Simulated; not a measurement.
Molecular dynamics, with input and output: CH$_{6}$BCl (part 1 of 5)

System: CH$_{6}$BCl.
Method: RKS PBE0-D4/def2-SVP.

It belongs to a series of runs on one base structure; here: dynamics from the highest image of the converged band. Figures and captions count atoms from 1; the log counts them from 0 in places.

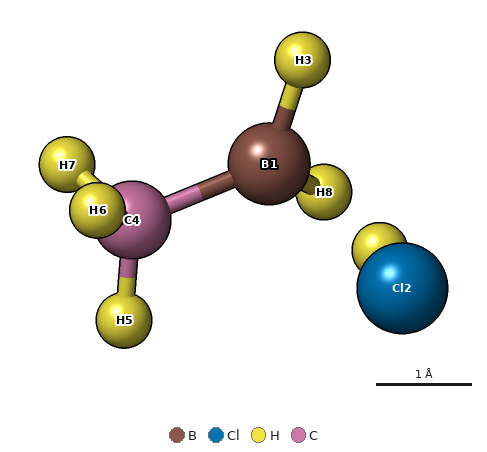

**Figure 1.** The starting structure (ball-and-stick view, seen at a tilt; atoms are numbered from 1 in the order of the input).

## Input file
```yaml
crystal:
  periodic: [false, false, false]
  atoms:
    - { symbol: B, position_ang: [0.006774, -0.304183, -0.053293] }
    - { symbol: Cl, position_ang: [-0.182082, -0.151231, 2.130042] }
    - { symbol: H, position_ang: [1.021604, 0.307559, -0.264027] }
    - { symbol: C, position_ang: [-1.391758, -0.002485, -0.692817] }
    - { symbol: H, position_ang: [-2.209936, -0.615737, -0.288132] }
    - { symbol: H, position_ang: [-1.659982, 1.059148, -0.579674] }
    - { symbol: H, position_ang: [-1.327708, -0.203649, -1.776908] }
    - { symbol: H, position_ang: [0.273924, -1.55182, 0.064324] }
    - { symbol: H, position_ang: [0.112363, -1.208201, 1.156086] }
basis:
  gaussian: { orbitals: def2-SVP }
hamiltonian:
  xc: pbe0
  dispersion: d4
md:
  timestep: 0.5
  n_steps: 200
  ensemble: nve
  temperature: 100.0
  initial_velocities: maxwell_boltzmann
  seed: 7315
```

Launch command:
```bash
dft run input.yaml --threads 1 --pin off --max-ram 2048MiB --backend cpu --events-out ev --progress --plain --runs-dir out
```

## Log
```
Engine: dft, aarch64-unknown-linux-gnu
Functional definition: PBE0
  parameter a = 0.25
  parameter kappa = 0.804
  parameter beta = 0.06672455060314922
  exchange = (1 - a)*pbe_x(kappa = kappa, mu = beta*pi^2/3) + a*exact_x
  correlation = pbe_c(beta = beta)
830 factors; integrals over basis functions are off by at most 4.5e-4 eV
mean field evaluation 1: about -14316.8283 eV, gradient 4.1e1 eV
mean field evaluation 2: about -14315.4354 eV, gradient 4.5e1 eV
mean field evaluation 4: about -14321.1997 eV, gradient 1.6e0 eV
mean field evaluation 8: about -14321.2295 eV, gradient 3.3e-2 eV
mean field -14321.22953978 eV, -526.2954783089 hartree, gradient 1.6e-5 eV, S^2 0.000000; 0 other end points of the search recorded, 0 dependent functions left out
the calculation of the forces begins
reference -14321.22956253 eV, -526.2954791449 hartree; 17, 17 occupied and 59, 59 virtual orbitals, 830 factors
md step     0: t =     0.00 fs  T =   100.0 K  F+E_penalty+E_count = -14321.34174959 eV  E_kin = 0.090482 eV  conserved = -14321.25126759 eV  (25 SCF iters)
these checks for a lower state are left out or cut short: starts, cluster_reference, orbital_swaps, neighbouring_geometries, increment
830 factors; integrals over basis functions are off by at most 4.5e-4 eV
mean field evaluation 16: about -14321.2035 eV, gradient 4.6e-1 eV
mean field -14321.22726199 eV, -526.2953946017 hartree, gradient 1.7e-5 eV, S^2 0.000000; 0 other end points of the search recorded, 0 dependent functions left out
the calculation of the forces begins
reference -14321.22728473 eV, -526.2953954373 hartree; 17, 17 occupied and 59, 59 virtual orbitals, 830 factors
md step     1: t =     0.50 fs  T =    97.5 K  F+E_penalty+E_count = -14321.33944015 eV  E_kin = 0.088207 eV  conserved = -14321.25123364 eV  (23 SCF iters)
[... from here on the SCF iterations and repeated set-up lines of each step are left out, up to the last step ...]
md step     2: t =     1.00 fs  T =    90.5 K  F+E_penalty+E_count = -14321.33300551 eV  E_kin = 0.081862 eV  conserved = -14321.25114320 eV  (23 SCF iters)
md step     3: t =     1.50 fs  T =    80.5 K  F+E_penalty+E_count = -14321.32385818 eV  E_kin = 0.072834 eV  conserved = -14321.25102439 eV  (23 SCF iters)
md step     4: t =     2.00 fs  T =    69.6 K  F+E_penalty+E_count = -14321.31385254 eV  E_kin = 0.062938 eV  conserved = -14321.25091473 eV  (23 SCF iters)
md step     5: t =     2.50 fs  T =    59.5 K  F+E_penalty+E_count = -14321.30470374 eV  E_kin = 0.053857 eV  conserved = -14321.25084662 eV  (23 SCF iters)
md step     6: t =     3.00 fs  T =    51.6 K  F+E_penalty+E_count = -14321.29748490 eV  E_kin = 0.046650 eV  conserved = -14321.25083468 eV  (23 SCF iters)
md step     7: t =     3.50 fs  T =    45.9 K  F+E_penalty+E_count = -14321.29239835 eV  E_kin = 0.041528 eV  conserved = -14321.25087084 eV  (23 SCF iters)
md step     8: t =     4.00 fs  T =    42.0 K  F+E_penalty+E_count = -14321.28889393 eV  E_kin = 0.037964 eV  conserved = -14321.25093023 eV  (23 SCF iters)
md step     9: t =     4.50 fs  T =    38.8 K  F+E_penalty+E_count = -14321.28605027 eV  E_kin = 0.035067 eV  conserved = -14321.25098303 eV  (23 SCF iters)
md step    10: t =     5.00 fs  T =    35.4 K  F+E_penalty+E_count = -14321.28303832 eV  E_kin = 0.032032 eV  conserved = -14321.25100618 eV  (23 SCF iters)
md step    11: t =     5.50 fs  T =    31.5 K  F+E_penalty+E_count = -14321.27948694 eV  E_kin = 0.028497 eV  conserved = -14321.25098991 eV  (23 SCF iters)
md step    12: t =     6.00 fs  T =    27.3 K  F+E_penalty+E_count = -14321.27564242 eV  E_kin = 0.024703 eV  conserved = -14321.25093895 eV  (23 SCF iters)
md step    13: t =     6.50 fs  T =    23.7 K  F+E_penalty+E_count = -14321.27229878 eV  E_kin = 0.021429 eV  conserved = -14321.25086973 eV  (23 SCF iters)
md step    14: t =     7.00 fs  T =    21.8 K  F+E_penalty+E_count = -14321.27053962 eV  E_kin = 0.019734 eV  conserved = -14321.25080539 eV  (23 SCF iters)
md step    15: t =     7.50 fs  T =    22.8 K  F+E_penalty+E_count = -14321.27137165 eV  E_kin = 0.020602 eV  conserved = -14321.25076944 eV  (22 SCF iters)
md step    16: t =     8.00 fs  T =    27.2 K  F+E_penalty+E_count = -14321.27535388 eV  E_kin = 0.024575 eV  conserved = -14321.25077863 eV  (22 SCF iters)
md step    17: t =     8.50 fs  T =    34.8 K  F+E_penalty+E_count = -14321.28233496 eV  E_kin = 0.031498 eV  conserved = -14321.25083727 eV  (22 SCF iters)
md step    18: t =     9.00 fs  T =    44.7 K  F+E_penalty+E_count = -14321.29139050 eV  E_kin = 0.040457 eV  conserved = -14321.25093388 eV  (23 SCF iters)
md step    19: t =     9.50 fs  T =    55.2 K  F+E_penalty+E_count = -14321.30100248 eV  E_kin = 0.049958 eV  conserved = -14321.25104428 eV  (23 SCF iters)
md step    20: t =    10.00 fs  T =    64.4 K  F+E_penalty+E_count = -14321.30944192 eV  E_kin = 0.058304 eV  conserved = -14321.25113787 eV  (22 SCF iters)
md step    21: t =    10.50 fs  T =    70.8 K  F+E_penalty+E_count = -14321.31524790 eV  E_kin = 0.064060 eV  conserved = -14321.25118748 eV  (25 SCF iters)
md step    22: t =    11.00 fs  T =    73.5 K  F+E_penalty+E_count = -14321.31764949 eV  E_kin = 0.066470 eV  conserved = -14321.25117913 eV  (23 SCF iters)
md step    23: t =    11.50 fs  T =    72.6 K  F+E_penalty+E_count = -14321.31677925 eV  E_kin = 0.065661 eV  conserved = -14321.25111820 eV  (23 SCF iters)
md step    24: t =    12.00 fs  T =    69.1 K  F+E_penalty+E_count = -14321.31358501 eV  E_kin = 0.062556 eV  conserved = -14321.25102900 eV  (23 SCF iters)
md step    25: t =    12.50 fs  T =    64.7 K  F+E_penalty+E_count = -14321.30945071 eV  E_kin = 0.058505 eV  conserved = -14321.25094611 eV  (23 SCF iters)
md step    26: t =    13.00 fs  T =    60.5 K  F+E_penalty+E_count = -14321.30566237 eV  E_kin = 0.054762 eV  conserved = -14321.25090019 eV  (22 SCF iters)
md step    27: t =    13.50 fs  T =    57.5 K  F+E_penalty+E_count = -14321.30293675 eV  E_kin = 0.052032 eV  conserved = -14321.25090459 eV  (22 SCF iters)
md step    28: t =    14.00 fs  T =    55.6 K  F+E_penalty+E_count = -14321.30121415 eV  E_kin = 0.050264 eV  conserved = -14321.25095041 eV  (22 SCF iters)
md step    29: t =    14.50 fs  T =    53.9 K  F+E_penalty+E_count = -14321.29979180 eV  E_kin = 0.048780 eV  conserved = -14321.25101206 eV  (23 SCF iters)
md step    30: t =    15.00 fs  T =    51.6 K  F+E_penalty+E_count = -14321.29771539 eV  E_kin = 0.046656 eV  conserved = -14321.25105970 eV  (23 SCF iters)
md step    31: t =    15.50 fs  T =    47.7 K  F+E_penalty+E_count = -14321.29424352 eV  E_kin = 0.043173 eV  conserved = -14321.25107079 eV  (23 SCF iters)
md step    32: t =    16.00 fs  T =    42.2 K  F+E_penalty+E_count = -14321.28920301 eV  E_kin = 0.038166 eV  conserved = -14321.25103690 eV  (22 SCF iters)
md step    33: t =    16.50 fs  T =    35.5 K  F+E_penalty+E_count = -14321.28312628 eV  E_kin = 0.032162 eV  conserved = -14321.25096464 eV  (23 SCF iters)
md step    34: t =    17.00 fs  T =    29.0 K  F+E_penalty+E_count = -14321.27715093 eV  E_kin = 0.026278 eV  conserved = -14321.25087265 eV  (23 SCF iters)
md step    35: t =    17.50 fs  T =    24.2 K  F+E_penalty+E_count = -14321.27272551 eV  E_kin = 0.021939 eV  conserved = -14321.25078653 eV  (23 SCF iters)
md step    36: t =    18.00 fs  T =    22.6 K  F+E_penalty+E_count = -14321.27120364 eV  E_kin = 0.020471 eV  conserved = -14321.25073231 eV  (22 SCF iters)
md step    37: t =    18.50 fs  T =    25.1 K  F+E_penalty+E_count = -14321.27343308 eV  E_kin = 0.022704 eV  conserved = -14321.25072909 eV  (22 SCF iters)
md step    38: t =    19.00 fs  T =    31.7 K  F+E_penalty+E_count = -14321.27945745 eV  E_kin = 0.028675 eV  conserved = -14321.25078245 eV  (22 SCF iters)
md step    39: t =    19.50 fs  T =    41.5 K  F+E_penalty+E_count = -14321.28843334 eV  E_kin = 0.037552 eV  conserved = -14321.25088108 eV  (22 SCF iters)
md step    40: t =    20.00 fs  T =    52.8 K  F+E_penalty+E_count = -14321.29881280 eV  E_kin = 0.047814 eV  conserved = -14321.25099875 eV  (23 SCF iters)
md step    41: t =    20.50 fs  T =    63.7 K  F+E_penalty+E_count = -14321.30875801 eV  E_kin = 0.057656 eV  conserved = -14321.25110174 eV  (23 SCF iters)
md step    42: t =    21.00 fs  T =    72.4 K  F+E_penalty+E_count = -14321.31666851 eV  E_kin = 0.065508 eV  conserved = -14321.25116013 eV  (23 SCF iters)
md step    43: t =    21.50 fs  T =    77.9 K  F+E_penalty+E_count = -14321.32164518 eV  E_kin = 0.070486 eV  conserved = -14321.25115895 eV  (23 SCF iters)
md step    44: t =    22.00 fs  T =    80.3 K  F+E_penalty+E_count = -14321.32371798 eV  E_kin = 0.072613 eV  conserved = -14321.25110488 eV  (24 SCF iters)
md step    45: t =    22.50 fs  T =    80.4 K  F+E_penalty+E_count = -14321.32373749 eV  E_kin = 0.072713 eV  conserved = -14321.25102460 eV  (23 SCF iters)
md step    46: t =    23.00 fs  T =    79.6 K  F+E_penalty+E_count = -14321.32295962 eV  E_kin = 0.072006 eV  conserved = -14321.25095394 eV  (23 SCF iters)
md step    47: t =    23.50 fs  T =    79.1 K  F+E_penalty+E_count = -14321.32249168 eV  E_kin = 0.071570 eV  conserved = -14321.25092209 eV  (23 SCF iters)
md step    48: t =    24.00 fs  T =    79.5 K  F+E_penalty+E_count = -14321.32284108 eV  E_kin = 0.071902 eV  conserved = -14321.25093875 eV  (23 SCF iters)
md step    49: t =    24.50 fs  T =    80.4 K  F+E_penalty+E_count = -14321.32376038 eV  E_kin = 0.072769 eV  conserved = -14321.25099156 eV  (23 SCF iters)
md step    50: t =    25.00 fs  T =    81.1 K  F+E_penalty+E_count = -14321.32443092 eV  E_kin = 0.073377 eV  conserved = -14321.25105417 eV  (22 SCF iters)
md step    51: t =    25.50 fs  T =    80.4 K  F+E_penalty+E_count = -14321.32386635 eV  E_kin = 0.072767 eV  conserved = -14321.25109916 eV  (22 SCF iters)
md step    52: t =    26.00 fs  T =    77.6 K  F+E_penalty+E_count = -14321.32134122 eV  E_kin = 0.070233 eV  conserved = -14321.25110830 eV  (22 SCF iters)
md step    53: t =    26.50 fs  T =    72.5 K  F+E_penalty+E_count = -14321.31668411 eV  E_kin = 0.065607 eV  conserved = -14321.25107672 eV  (22 SCF iters)
md step    54: t =    27.00 fs  T =    65.6 K  F+E_penalty+E_count = -14321.31036483 eV  E_kin = 0.059353 eV  conserved = -14321.25101162 eV  (23 SCF iters)
md step    55: t =    27.50 fs  T =    58.0 K  F+E_penalty+E_count = -14321.30338878 eV  E_kin = 0.052460 eV  conserved = -14321.25092855 eV  (23 SCF iters)
md step    56: t =    28.00 fs  T =    51.1 K  F+E_penalty+E_count = -14321.29705398 eV  E_kin = 0.046207 eV  conserved = -14321.25084711 eV  (23 SCF iters)
md step    57: t =    28.50 fs  T =    46.3 K  F+E_penalty+E_count = -14321.29263916 eV  E_kin = 0.041852 eV  conserved = -14321.25078678 eV  (23 SCF iters)
md step    58: t =    29.00 fs  T =    44.6 K  F+E_penalty+E_count = -14321.29109299 eV  E_kin = 0.040331 eV  conserved = -14321.25076243 eV  (23 SCF iters)
md step    59: t =    29.50 fs  T =    46.4 K  F+E_penalty+E_count = -14321.29279651 eV  E_kin = 0.042016 eV  conserved = -14321.25078078 eV  (23 SCF iters)
md step    60: t =    30.00 fs  T =    51.5 K  F+E_penalty+E_count = -14321.29746172 eV  E_kin = 0.046625 eV  conserved = -14321.25083695 eV  (23 SCF iters)
md step    61: t =    30.50 fs  T =    58.9 K  F+E_penalty+E_count = -14321.30420973 eV  E_kin = 0.053295 eV  conserved = -14321.25091502 eV  (23 SCF iters)
md step    62: t =    31.00 fs  T =    67.2 K  F+E_penalty+E_count = -14321.31182344 eV  E_kin = 0.060832 eV  conserved = -14321.25099170 eV  (23 SCF iters)
md step    63: t =    31.50 fs  T =    75.2 K  F+E_penalty+E_count = -14321.31911414 eV  E_kin = 0.068071 eV  conserved = -14321.25104307 eV  (23 SCF iters)
md step    64: t =    32.00 fs  T =    82.0 K  F+E_penalty+E_count = -14321.32528990 eV  E_kin = 0.074236 eV  conserved = -14321.25105391 eV  (22 SCF iters)
md step    65: t =    32.50 fs  T =    87.5 K  F+E_penalty+E_count = -14321.33018790 eV  E_kin = 0.079163 eV  conserved = -14321.25102452 eV  (22 SCF iters)
md step    66: t =    33.00 fs  T =    92.1 K  F+E_penalty+E_count = -14321.33426425 eV  E_kin = 0.083292 eV  conserved = -14321.25097242 eV  (25 SCF iters)
md step    67: t =    33.50 fs  T =    96.6 K  F+E_penalty+E_count = -14321.33832091 eV  E_kin = 0.087395 eV  conserved = -14321.25092576 eV  (22 SCF iters)
md step    68: t =    34.00 fs  T =   101.9 K  F+E_penalty+E_count = -14321.34307282 eV  E_kin = 0.092162 eV  conserved = -14321.25091060 eV  (22 SCF iters)
md step    69: t =    34.50 fs  T =   108.1 K  F+E_penalty+E_count = -14321.34874932 eV  E_kin = 0.097811 eV  conserved = -14321.25093823 eV  (22 SCF iters)
md step    70: t =    35.00 fs  T =   114.9 K  F+E_penalty+E_count = -14321.35492059 eV  E_kin = 0.103921 eV  conserved = -14321.25099998 eV  (22 SCF iters)
md step    71: t =    35.50 fs  T =   121.1 K  F+E_penalty+E_count = -14321.36062793 eV  E_kin = 0.109556 eV  conserved = -14321.25107230 eV  (22 SCF iters)
md step    72: t =    36.00 fs  T =   125.6 K  F+E_penalty+E_count = -14321.36474350 eV  E_kin = 0.113615 eV  conserved = -14321.25112809 eV  (22 SCF iters)
md step    73: t =    36.50 fs  T =   127.4 K  F+E_penalty+E_count = -14321.36638889 eV  E_kin = 0.115241 eV  conserved = -14321.25114787 eV  (22 SCF iters)
md step    74: t =    37.00 fs  T =   126.1 K  F+E_penalty+E_count = -14321.36524519 eV  E_kin = 0.114120 eV  conserved = -14321.25112473 eV  (22 SCF iters)
md step    75: t =    37.50 fs  T =   122.2 K  F+E_penalty+E_count = -14321.36166771 eV  E_kin = 0.110603 eV  conserved = -14321.25106439 eV  (22 SCF iters)
md step    76: t =    38.00 fs  T =   116.7 K  F+E_penalty+E_count = -14321.35660177 eV  E_kin = 0.105620 eV  conserved = -14321.25098163 eV  (22 SCF iters)
md step    77: t =    38.50 fs  T =   111.0 K  F+E_penalty+E_count = -14321.35135090 eV  E_kin = 0.100455 eV  conserved = -14321.25089625 eV  (22 SCF iters)
md step    78: t =    39.00 fs  T =   106.6 K  F+E_penalty+E_count = -14321.34726431 eV  E_kin = 0.096436 eV  conserved = -14321.25082817 eV  (22 SCF iters)
md step    79: t =    39.50 fs  T =   104.6 K  F+E_penalty+E_count = -14321.34541597 eV  E_kin = 0.094622 eV  conserved = -14321.25079412 eV  (22 SCF iters)
md step    80: t =    40.00 fs  T =   105.6 K  F+E_penalty+E_count = -14321.34634198 eV  E_kin = 0.095539 eV  conserved = -14321.25080298 eV  (22 SCF iters)
md step    81: t =    40.50 fs  T =   109.5 K  F+E_penalty+E_count = -14321.34990588 eV  E_kin = 0.099054 eV  conserved = -14321.25085183 eV  (21 SCF iters)
md step    82: t =    41.00 fs  T =   115.4 K  F+E_penalty+E_count = -14321.35534652 eV  E_kin = 0.104421 eV  conserved = -14321.25092584 eV  (22 SCF iters)
md step    83: t =    41.50 fs  T =   122.1 K  F+E_penalty+E_count = -14321.36152060 eV  E_kin = 0.110521 eV  conserved = -14321.25099992 eV  (22 SCF iters)
md step    84: t =    42.00 fs  T =   128.5 K  F+E_penalty+E_count = -14321.36729590 eV  E_kin = 0.116249 eV  conserved = -14321.25104675 eV  (22 SCF iters)
md step    85: t =    42.50 fs  T =   133.6 K  F+E_penalty+E_count = -14321.37197358 eV  E_kin = 0.120926 eV  conserved = -14321.25104717 eV  (21 SCF iters)
md step    86: t =    43.00 fs  T =   137.7 K  F+E_penalty+E_count = -14321.37557413 eV  E_kin = 0.124573 eV  conserved = -14321.25100084 eV  (22 SCF iters)
md step    87: t =    43.50 fs  T =   141.4 K  F+E_penalty+E_count = -14321.37883384 eV  E_kin = 0.127905 eV  conserved = -14321.25092906 eV  (22 SCF iters)
md step    88: t =    44.00 fs  T =   145.9 K  F+E_penalty+E_count = -14321.38286866 eV  E_kin = 0.132001 eV  conserved = -14321.25086777 eV  (22 SCF iters)
md step    89: t =    44.50 fs  T =   152.3 K  F+E_penalty+E_count = -14321.38862399 eV  E_kin = 0.137774 eV  conserved = -14321.25085013 eV  (24 SCF iters)
md step    90: t =    45.00 fs  T =   160.8 K  F+E_penalty+E_count = -14321.39636970 eV  E_kin = 0.145480 eV  conserved = -14321.25088950 eV  (22 SCF iters)
md step    91: t =    45.50 fs  T =   170.8 K  F+E_penalty+E_count = -14321.40549673 eV  E_kin = 0.154524 eV  conserved = -14321.25097262 eV  (22 SCF iters)
md step    92: t =    46.00 fs  T =   180.9 K  F+E_penalty+E_count = -14321.41471647 eV  E_kin = 0.163649 eV  conserved = -14321.25106763 eV  (22 SCF iters)
md step    93: t =    46.50 fs  T =   189.4 K  F+E_penalty+E_count = -14321.42254660 eV  E_kin = 0.171406 eV  conserved = -14321.25114026 eV  (22 SCF iters)
md step    94: t =    47.00 fs  T =   195.3 K  F+E_penalty+E_count = -14321.42784026 eV  E_kin = 0.176672 eV  conserved = -14321.25116822 eV  (22 SCF iters, 3 dispersion substeps)
md step    95: t =    47.50 fs  T =   197.8 K  F+E_penalty+E_count = -14321.43013921 eV  E_kin = 0.178992 eV  conserved = -14321.25114690 eV  (22 SCF iters, 3 dispersion substeps)
md step    96: t =    48.00 fs  T =   197.5 K  F+E_penalty+E_count = -14321.42975537 eV  E_kin = 0.178668 eV  conserved = -14321.25108720 eV  (22 SCF iters, 3 dispersion substeps)
md step    97: t =    48.50 fs  T =   195.2 K  F+E_penalty+E_count = -14321.42760918 eV  E_kin = 0.176600 eV  conserved = -14321.25100898 eV  (22 SCF iters, 3 dispersion substeps)
md step    98: t =    49.00 fs  T =   192.3 K  F+E_penalty+E_count = -14321.42492051 eV  E_kin = 0.173986 eV  conserved = -14321.25093440 eV  (22 SCF iters, 3 dispersion substeps)
md step    99: t =    49.50 fs  T =   190.1 K  F+E_penalty+E_count = -14321.42285837 eV  E_kin = 0.171976 eV  conserved = -14321.25088226 eV  (21 SCF iters, 3 dispersion substeps)
md step   100: t =    50.00 fs  T =   189.4 K  F+E_penalty+E_count = -14321.42223962 eV  E_kin = 0.171375 eV  conserved = -14321.25086441 eV  (22 SCF iters, 3 dispersion substeps)
md step   101: t =    50.50 fs  T =   190.6 K  F+E_penalty+E_count = -14321.42334127 eV  E_kin = 0.172458 eV  conserved = -14321.25088306 eV  (22 SCF iters, 3 dispersion substeps)
md step   102: t =    51.00 fs  T =   193.3 K  F+E_penalty+E_count = -14321.42586765 eV  E_kin = 0.174938 eV  conserved = -14321.25093005 eV  (22 SCF iters, 3 dispersion substeps)
md step   103: t =    51.50 fs  T =   196.8 K  F+E_penalty+E_count = -14321.42908314 eV  E_kin = 0.178095 eV  conserved = -14321.25098827 eV  (22 SCF iters, 3 dispersion substeps)
md step   104: t =    52.00 fs  T =   200.1 K  F+E_penalty+E_count = -14321.43208655 eV  E_kin = 0.181051 eV  conserved = -14321.25103543 eV  (22 SCF iters, 3 dispersion substeps)
md step   105: t =    52.50 fs  T =   202.4 K  F+E_penalty+E_count = -14321.43416280 eV  E_kin = 0.183112 eV  conserved = -14321.25105054 eV  (22 SCF iters, 3 dispersion substeps)
md step   106: t =    53.00 fs  T =   203.4 K  F+E_penalty+E_count = -14321.43510737 eV  E_kin = 0.184085 eV  conserved = -14321.25102216 eV  (22 SCF iters, 3 dispersion substeps)
md step   107: t =    53.50 fs  T =   203.8 K  F+E_penalty+E_count = -14321.43539391 eV  E_kin = 0.184438 eV  conserved = -14321.25095587 eV  (22 SCF iters, 3 dispersion substeps)
md step   108: t =    54.00 fs  T =   204.7 K  F+E_penalty+E_count = -14321.43607544 eV  E_kin = 0.185199 eV  conserved = -14321.25087604 eV  (22 SCF iters, 3 dispersion substeps)
md step   109: t =    54.50 fs  T =   207.3 K  F+E_penalty+E_count = -14321.43839960 eV  E_kin = 0.187582 eV  conserved = -14321.25081805 eV  (22 SCF iters, 3 dispersion substeps)
md step   110: t =    55.00 fs  T =   212.7 K  F+E_penalty+E_count = -14321.44326300 eV  E_kin = 0.192451 eV  conserved = -14321.25081210 eV  (22 SCF iters, 3 dispersion substeps)
md step   111: t =    55.50 fs  T =   220.9 K  F+E_penalty+E_count = -14321.45075054 eV  E_kin = 0.199883 eV  conserved = -14321.25086726 eV  (26 SCF iters, 3 dispersion substeps)
md step   112: t =    56.00 fs  T =   231.0 K  F+E_penalty+E_count = -14321.45999936 eV  E_kin = 0.209034 eV  conserved = -14321.25096579 eV  (22 SCF iters, 3 dispersion substeps)
md step   113: t =    56.50 fs  T =   241.4 K  F+E_penalty+E_count = -14321.46947028 eV  E_kin = 0.218398 eV  conserved = -14321.25107207 eV  (22 SCF iters, 3 dispersion substeps)
```

Timing: the PBE0-D4/def2-SVP dynamics run behind this (9 atoms in its input) took 8.3 min (wall time) on one thread of Arm Neoverse V1, with a peak memory of 0.16 GiB. The host was shared, and the program was a development build.
